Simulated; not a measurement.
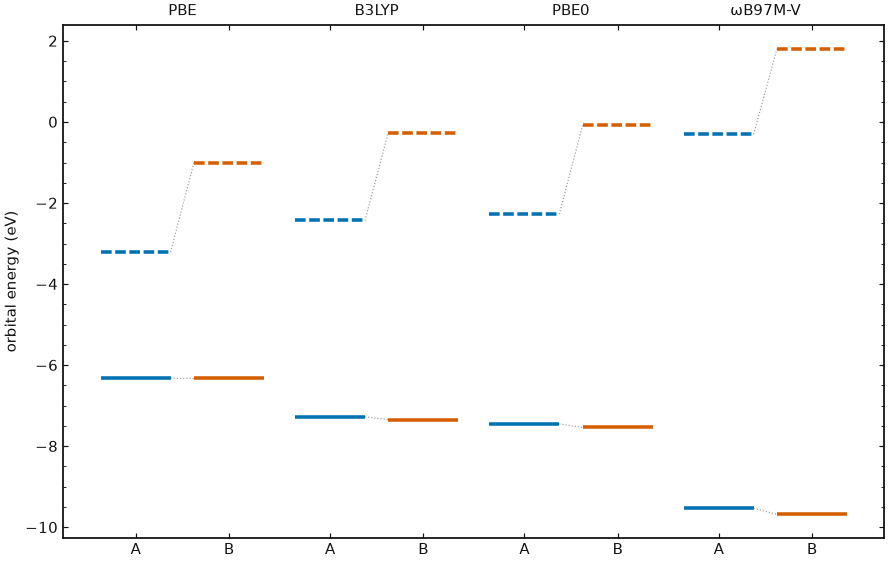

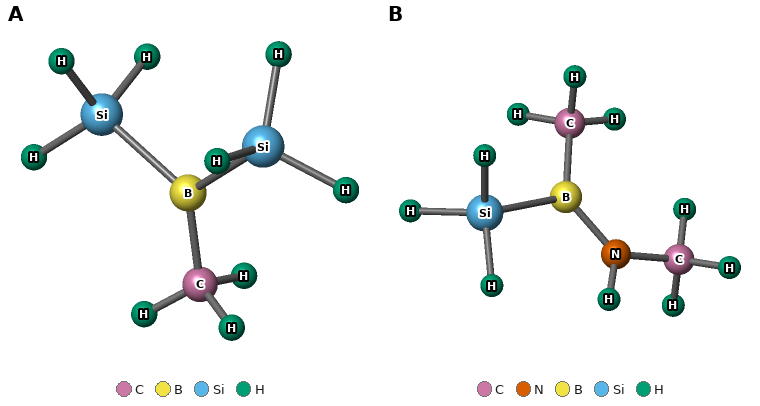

One change: A, CH₉BSi₂ (SMILES CB([SiH3])[SiH3]), becomes B, C₂H₁₀BNSi (SMILES CNB(C)[SiH3]). SiH₃ on B is replaced by CH₄N (bound through N). HOMO (solid) and LUMO (dashed) computed in def2-TZVPP at PBE0-D4/def2-TZVP geometries, both minima by their frequencies, gas phase. Empty levels above zero depend strongly on the basis.

### What does the change do to HOMO and LUMO?

PBE: the HOMO hardly moves, the LUMO rises by 2.21 eV, and the separation goes from 3.11 to 5.33 eV. B3LYP: the HOMO falls by 0.07 eV, the LUMO rises by 2.17 eV, and the separation goes from 4.84 to 7.08 eV. PBE0: the HOMO falls by 0.09 eV, the LUMO rises by 2.19 eV, and the separation goes from 5.17 to 7.45 eV. ωB97M-V: the HOMO falls by 0.15 eV, the LUMO rises by 2.11 eV, and the separation goes from 9.23 to 11.49 eV.

### Do the functionals agree on the effect?

They agree on the direction for both levels; the HOMO shift lies between −0.15 and −0.01 eV and the LUMO shift between 2.11 and 2.21 eV, while the separations themselves differ by up to 6.2 eV between functionals.

Note: one conformer of each flexible molecule.
